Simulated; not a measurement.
**Run report: Hf4S8N, geometry relaxation (part 1 of 2)**

Hf4S8N (slab, 13 atoms in the cell), computed with DFT PBE+D3(BJ), scalar-relativistic, plane waves, PAW, PAW set soft_1.

The run did not end well. The input holds or restrains some coordinates. Forces given for the steps count only the free coordinates. Figures and captions count atoms from 1; the log counts them from 0 in places.

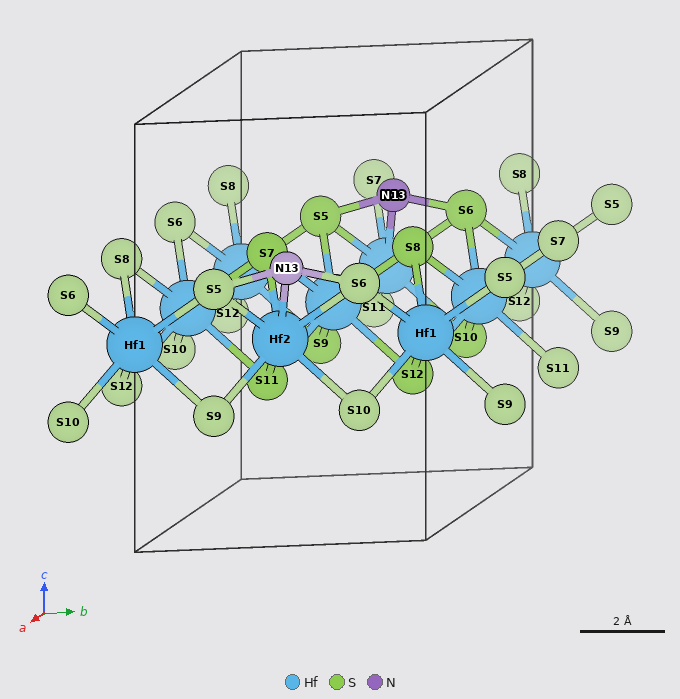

Fig. 1: The structure as given in the input (ball-and-stick view of the cell of the calculation, with the vacuum cut short, seen slightly off an axis; neighbours outside the cell are drawn fainter; atoms are numbered from 1 in the order of the input). An atom can appear more than once, as a periodic image.

## Input
```yaml
crystal:
  lattice:
    - [7.025786096, -1.0e-10, 0.0]
    - [-3.5128930479, 6.0845092407, 0.0]
    - [0.0, 0.0, 18.6400024614]
  atoms:
    - { symbol: Hf, position: [0.0, 0.0, 0.2988197691] }
    - { symbol: Hf, position: [0.0, 0.5, 0.2988197691] }
    - { symbol: Hf, position: [0.5, 0.0, 0.2988197691] }
    - { symbol: Hf, position: [0.5, 0.5, 0.2988197691] }
    - { symbol: S, position: [0.1666666667, 0.3333333333, 0.3830472918] }
    - { symbol: S, position: [0.1666666667, 0.8333333333, 0.3830472918] }
    - { symbol: S, position: [0.6666666667, 0.3333333333, 0.3830472918] }
    - { symbol: S, position: [0.6666666667, 0.8333333333, 0.3830472918] }
    - { symbol: S, position: [0.1666666667, 0.3333333333, 0.2145922463] }
    - { symbol: S, position: [0.1666666667, 0.8333333333, 0.2145922463] }
    - { symbol: S, position: [0.6666666667, 0.3333333333, 0.2145922463] }
    - { symbol: S, position: [0.6666666667, 0.8333333333, 0.2145922463] }
    - { symbol: "N", position: [0.1666666667, 0.5833333333, 0.4070988449], spin: 3.0 }
basis:
  ecutwfc: 420
kpoints:
  mp_grid: { grid: [6, 6, 1] }
hamiltonian:
  xc: pbe
  pseudopotentials: { kind: paw, paw: { folder: soft_1 } }
  dispersion: d3bj
scf:
  occupations: { method: gaussian, width: 0.05 }
output:
  forces: true
  eigenvalues: true
  populations: true
magnetization:
  spin_polarized: true
relax:
  adjacent_minimum: "off"
  f_tol: 0.025
  max_steps: 16
  constraints:
    - { sites: [0, 1, 2, 3, 4, 5, 6, 7, 8, 9, 10, 11] }
    - { sites: [12], fix: xy }
efield:
  axis: 3
  dipole_correction: true
  ramp_width: 0.04
```

Hardware: 2 threads of Arm Neoverse N1, 98 GiB of memory available, shared host.

Launch command:
```bash
dft run input.yaml --threads 2 --pin off --max-ram 6144MiB --backend cpu --events-out ev --progress --plain --runs-dir out
```

## What the program printed
```
Engine: dft, aarch64-unknown-linux-gnu
Pseudopotentials: kind: paw
Pseudopotential: Hf, paw, valence charge 26, recommended cutoff 420 eV (normal), [file]
Pseudopotential: S, paw, valence charge 6, recommended cutoff 420 eV (normal), [file]
Pseudopotential: N, paw, valence charge 5, recommended cutoff 420 eV (normal), [file]
Functional definition: PBE
  parameter kappa = 0.804
  parameter beta = 0.06672455060314922
  exchange = pbe_x(kappa = kappa, mu = beta*pi^2/3)
  correlation = pbe_c(beta = beta)
Crystal: 13 atoms, lattice volume = 796.831 Å³
Basis set: ecut = 420 eV, 15537 PW (Γ), exchange–correlation on 96×96×250 points (8 copies of the dense FFT grid, shifted against one another)
Bands: 96, of which v1, the nominal top of the filled ones, is band 79 counted from 1 (78 counted from 0)
Symmetry: 2 space group operations
k-points: 13 of 36 (time reversal used)
Non-local potential: Hf, projectors of the file, l = 0: 3, l = 1: 2, l = 2: 2, l = 3: 3
Non-local potential: S, projectors of the file, l = 0: 2, l = 1: 2, l = 2: 1
Non-local potential: N, projectors of the file, l = 0: 2, l = 1: 2, l = 2: 1
PAW form: soft (Blöchl's): semilocal exchange-correlation on the pseudo side does not see the compensation charge
PAW one-centre angular grid: Hf, 590 points (default); XC on 64 Gauss nodes
PAW one-centre angular grid: S, 110 points (default); XC on 64 Gauss nodes
PAW one-centre angular grid: N, 110 points (default); XC on 64 Gauss nodes
Initial density: superposition of atomic densities (neutral atoms: chi_scale 0, normalization atom)
Starting moments: Σ|m| = 3 μB on 1 of 13 sites
Initial wavefunctions: pseudopotential atomic-orbital guess
Functional: x = pbe(κ = 0.804, μ = 0.2195149727645171), c = pbe(β = 0.06672455060314922)
SCF iter   1: F=—  HF=-70504.778858 eV  |F-HF|=—  |Δ(HF+E_count)|=         —  Δρ=2.21e-2 (↑2.01e-2 ↓2.21e-2)  dr2=1.17e1  dr2_m=1.61e0  M=0.958 μB ∫|m|=1.614 μB  β_m=0.44  ethr=3.10e-3  p=0.000 e·Å  D=7.01e-6 V/Å  ΔV_dip=-0.00 eV  dr2_dipole=1.66e-1  V_vac-E_F(+/−)=6.43/6.43 eV  ⟨swp⟩=8.0  Hψ=11474  notcnv=0  defer=27
Mixer restart at iter 1: flushing history
efield: sawtooth ramp at fractional position 0.7908 (placed from the atoms, in the widest stretch of the axis that holds none; the zero of the levels goes with the place), width 0.0400; the density the first Hamiltonian is built on has a dipole p = 0.000 e·Å; the dipole correction subtracts the counter field D = 7.01e-6 V/Å, which shifts the + side's vacuum level by -0.00 eV against the − side's; the planar-averaged density in the ramp window peaks in size at 3.8e-6 e/Å³
preconditioner: auto → Resta (q_TF=auto, 2.081 Å⁻¹)  ε∞=2.6  [insulator: Δε(μ)=0.161 eV  Ē_g=11.557 eV  σ=0.050 eV  W_gap=0.77  n_scr=126 (ndim 8)  ℏωp=14.7 eV  f_vac=0.645  D(μ)=1.25/eV (n_scr^D=2)  ε∞_Penn≈2.6  vacuum switching on, ρ_ref=9.7e-3 e/Å³]
spin=Collinear: Resta preconditioning applied to the charge; magnetization (m = ρ↑ − ρ↓) channel mixes plain (no charge-response kernel on spin).
SCF iter   2: F=—  HF=-70503.446872 eV  |F-HF|=—  |Δ(HF+E_count)|=    1.33e0  Δρ=1.49e-2 (↑1.23e-2 ↓1.49e-2)  dr2=3.02e0  dr2_m=7.99e-1  M=0.735 μB ∫|m|=1.403 μB  β_m=0.45  ethr=3.10e-3  p=0.144 e·Å  D=3.28e-2 V/Å  ΔV_dip=-0.61 eV  dr2_dipole=2.37e-2  V_vac-E_F(+/−)=6.17/6.78 eV  ⟨swp⟩=3.0  Hψ=3795  notcnv=0  defer=315
preconditioner: auto → LDOS  [metal: Δε(μ)=0.028 eV  Ē_g=11.696 eV  σ=0.050 eV  W_gap=0.29  n_scr=126 (ndim 8)  ℏωp=14.7 eV  f_vac=0.646  D(μ)=2.95/eV (n_scr^D=4)]
spin=Collinear: LDOS preconditioning applied to the charge; magnetization (m = ρ↑ − ρ↓) channel mixes plain (no charge-response kernel on spin).
density mixer auto → msr1: a metal under ldos (density of states about μ 0.44 of a free-electron gas's, 126 screened modes)
SCF iter   3: F=—  HF=-70504.031922 eV  |F-HF|=—  |Δ(HF+E_count)|=   5.85e-1  Δρ=6.26e-3 (↑6.04e-3 ↓6.26e-3)  dr2=3.70e-1  dr2_m=1.98e-1  M=0.630 μB ∫|m|=1.127 μB  β_m=0.50  ethr=1.92e-3  p=0.035 e·Å  D=7.99e-3 V/Å  ΔV_dip=-0.15 eV  dr2_dipole=4.50e-3  V_vac-E_F(+/−)=5.88/6.03 eV  ⟨swp⟩=2.6  Hψ=4223  notcnv=0  defer=314
SCF iter   4: F=—  HF=-70504.286548 eV  |F-HF|=—  |Δ(HF+E_count)|=   2.55e-1  Δρ=3.36e-3 (↑3.36e-3 ↓3.09e-3)  dr2=7.72e-2  dr2_m=6.33e-2  M=0.537 μB ∫|m|=0.941 μB  β_m=0.62  ethr=2.36e-4  p=0.079 e·Å  D=1.79e-2 V/Å  ΔV_dip=-0.33 eV  dr2_dipole=1.12e-2  V_vac-E_F(+/−)=5.86/6.20 eV  ⟨swp⟩=3.1  Hψ=4270  notcnv=0  defer=314
SCF iter   5: F=—  HF=-70504.413208 eV  |F-HF|=—  |Δ(HF+E_count)|=         —  Δρ=3.00e-3 (↑2.82e-3 ↓3.00e-3)  dr2=1.33e-2  dr2_m=5.94e-2  M=0.198 μB ∫|m|=0.522 μB  β_m=0.62  ethr=4.92e-5  p=0.027 e·Å  D=6.08e-3 V/Å  ΔV_dip=-0.11 eV  dr2_dipole=2.94e-4  V_vac-E_F(+/−)=5.87/5.99 eV  ⟨swp⟩=2.5  Hψ=4325  notcnv=0  defer=314
SCF iter   6: F=—  HF=-70504.415361 eV  |F-HF|=—  |Δ(HF+E_count)|=   2.15e-3  Δρ=2.07e-3 (↑1.75e-3 ↓2.07e-3)  dr2=4.64e-3  dr2_m=2.55e-2  M=0.048 μB ∫|m|=0.321 μB  β_m=0.81  ethr=8.46e-6  p=0.030 e·Å  D=6.70e-3 V/Å  ΔV_dip=-0.12 eV  dr2_dipole=2.45e-5  V_vac-E_F(+/−)=5.86/5.99 eV  ⟨swp⟩=3.0  Hψ=5094  notcnv=0  defer=314
SCF iter   7: F=—  HF=-70504.434730 eV  |F-HF|=—  |Δ(HF+E_count)|=   1.94e-2  Δρ=6.50e-4 (↑6.21e-4 ↓6.50e-4)  dr2=1.54e-2  dr2_m=1.67e-3  M=0.000 μB ∫|m|=0.112 μB  β_m=0.73  ethr=2.96e-6  p=0.020 e·Å  D=4.63e-3 V/Å  ΔV_dip=-0.09 eV  dr2_dipole=1.29e-3  V_vac-E_F(+/−)=5.93/6.01 eV  ⟨swp⟩=3.5  Hψ=6334  notcnv=0  defer=314
SCF iter   8: F=—  HF=-70504.431768 eV  |F-HF|=—  |Δ(HF+E_count)|=   2.96e-3  Δρ=2.77e-4 (↑2.77e-4 ↓2.55e-4)  dr2=1.67e-3  dr2_m=3.29e-4  M=-0.000 μB ∫|m|=0.044 μB  β_m=0.71  ethr=2.96e-6  p=0.036 e·Å  D=8.10e-3 V/Å  ΔV_dip=-0.15 eV  dr2_dipole=2.72e-4  V_vac-E_F(+/−)=5.87/6.02 eV  ⟨swp⟩=2.9  Hψ=5038  notcnv=0  defer=314
SCF iter   9: F=—  HF=-70504.432084 eV  |F-HF|=—  |Δ(HF+E_count)|=   3.16e-4  Δρ=1.37e-4 (↑1.37e-4 ↓1.28e-4)  dr2=1.51e-4  dr2_m=1.08e-4  M=0.000 μB ∫|m|=0.036 μB  β_m=0.71  ethr=1.06e-6  p=0.029 e·Å  D=6.60e-3 V/Å  ΔV_dip=-0.12 eV  dr2_dipole=9.37e-6  V_vac-E_F(+/−)=5.89/6.02 eV  ⟨swp⟩=2.0  Hψ=4167  notcnv=0  defer=314
SCF iter  10: F=—  HF=-70504.432221 eV  |F-HF|=—  |Δ(HF+E_count)|=   1.37e-4  Δρ=8.38e-5 (↑7.55e-5 ↓8.38e-5)  dr2=1.58e-5  dr2_m=4.38e-5  M=0.000 μB ∫|m|=0.021 μB  β_m=0.76  ethr=9.60e-8  p=0.030 e·Å  D=6.85e-3 V/Å  ΔV_dip=-0.13 eV  dr2_dipole=2.83e-7  V_vac-E_F(+/−)=5.89/6.02 eV  ⟨swp⟩=2.6  Hψ=4815  notcnv=0  defer=314
SCF iter  11: F=—  HF=-70504.432270 eV  |F-HF|=—  |Δ(HF+E_count)|=   4.96e-5  Δρ=2.60e-5 (↑2.43e-5 ↓2.60e-5)  dr2=9.14e-6  dr2_m=3.42e-6  M=-0.000 μB ∫|m|=0.006 μB  β_m=0.71  ethr=1.00e-8  p=0.030 e·Å  D=6.78e-3 V/Å  ΔV_dip=-0.13 eV  dr2_dipole=1.52e-7  V_vac-E_F(+/−)=5.89/6.02 eV  ⟨swp⟩=3.7  Hψ=6301  notcnv=0  defer=314
SCF iter  12: F=—  HF=-70504.432276 eV  |F-HF|=—  |Δ(HF+E_count)|=   5.23e-6  Δρ=1.41e-5 (↑1.28e-5 ↓1.41e-5)  dr2=1.33e-6  dr2_m=1.17e-6  M=-0.000 μB ∫|m|=0.003 μB  β_m=0.76  ethr=5.82e-9  p=0.030 e·Å  D=6.78e-3 V/Å  ΔV_dip=-0.13 eV  dr2_dipole=1.20e-8  V_vac-E_F(+/−)=5.89/6.02 eV  ⟨swp⟩=2.0  Hψ=4264  notcnv=0  defer=314
SCF iter  13: F=—  HF=-70504.432278 eV  |F-HF|=—  |Δ(HF+E_count)|=   2.58e-6  Δρ=4.70e-6 (↑4.70e-6 ↓4.41e-6)  dr2=2.13e-7  dr2_m=1.24e-7  M=0.000 μB ∫|m|=0.001 μB  β_m=0.74  ethr=8.48e-10  p=0.030 e·Å  D=6.79e-3 V/Å  ΔV_dip=-0.13 eV  dr2_dipole=1.65e-9  V_vac-E_F(+/−)=5.89/6.02 eV  ⟨swp⟩=3.0  Hψ=4673  notcnv=0  defer=314
SCF iter  14: F=-70504.432278 eV  HF=-70504.432278 eV  |F-HF|=8.41e-9  |Δ(HF+E_count)|=   3.98e-7  Δρ=1.77e-6 (↑1.55e-6 ↓1.77e-6)  dr2=6.29e-8  dr2_m=1.41e-8  M=0.000 μB ∫|m|=0.000 μB  ethr=1.36e-10  p=0.030 e·Å  D=6.79e-3 V/Å  ΔV_dip=-0.13 eV  dr2_dipole=1.83e-9  V_vac-E_F(+/−)=5.89/6.02 eV  ⟨swp⟩=12.5  Hψ=11878  notcnv=0
WARN: the starting moments were not kept: the SCF closed with an absolute magnetisation of 4.9e-4 μB, where they sum to 3 μB in size (1 site). That is at most 0.1 of that sum. Measured as dr2_m measures the in/out step, that magnetisation stands 1.5e-8 eV from none, at or under the dr2_threshold of 1.6e-5 eV: it is no larger than a step whose dr2_m would equal this threshold. The system may hold no moment; this SCF shows only that its start led to no more than that. To try another start: raise the starting moments (crystal.atoms[].spin, magnetization.per_species, magnetization.initial_magnetization, or on a non-collinear deck that types none of these the spinor_matrix: blocks that start its atoms; where the total moment is fixed, keep their sum and leave initial_magnetization as it is; typed ones take the place of any that the run laid by itself, positive ones on a crystal's lanthanoids without a Hubbard term where scf.initial_density.shell_occupations: [] is typed) or, if the notice of its spin-set hold's release reads "site moments contracting" or "site moments show no strong build", lengthen the hold (scf.mixing.spin_hold: { on: { confirm: 4 } }). Each may lead to a state that holds a moment. A second SCF, from the converged charge density, with the starting moments and any scf.initial_density.shell_occupations laid on it anew, would have followed, and was not run: the deck does not ask for one (magnetization.retry_lost_moments is false, the default). To let it run, set magnetization.retry_lost_moments: true and run the deck again, where that key's refused combinations let it; where memory then withholds it, that run's warning says so.
SCF 1 converged in 14 iterations: F = -70504.432278 eV  dr2 = 6.29e-8
  greatest PAW one-centre occupation: 0.999 electrons in one spin orbital (limit 2), on the Hf atom at site 3 (counted from 0), in its partial waves of l = 0
relax step   1: F+E_penalty+E_count = -70504.43227849 eV  Δ(F+E_penalty+E_count) = +0.000e0 eV  max|allowed force component| = 2.786e-1 eV/Å  Δτ_max = 0.0000 Å  (14 SCF iters, dr2 threshold 1.56e-5 eV, accepted)
Initial density: handed on by an earlier stage of this run
Starting moments: Σ|m| = 3 μB on 1 of 13 sites; this step starts from the density that it was given
Initial wavefunctions: those handed on with the density
iter 1 solved again at ethr=1.08e-6 eV; its pass at ethr=3.10e-3 eV (dr2=1.70e-3 eV) is discarded
```

Run time: the PBE+D3(BJ) relaxation behind this (13 atoms in its input) was stopped at its time limit after 14 min of wall time on 2 threads of Arm Neoverse N1. The machine was shared, so the time is rough. The program was a development build.
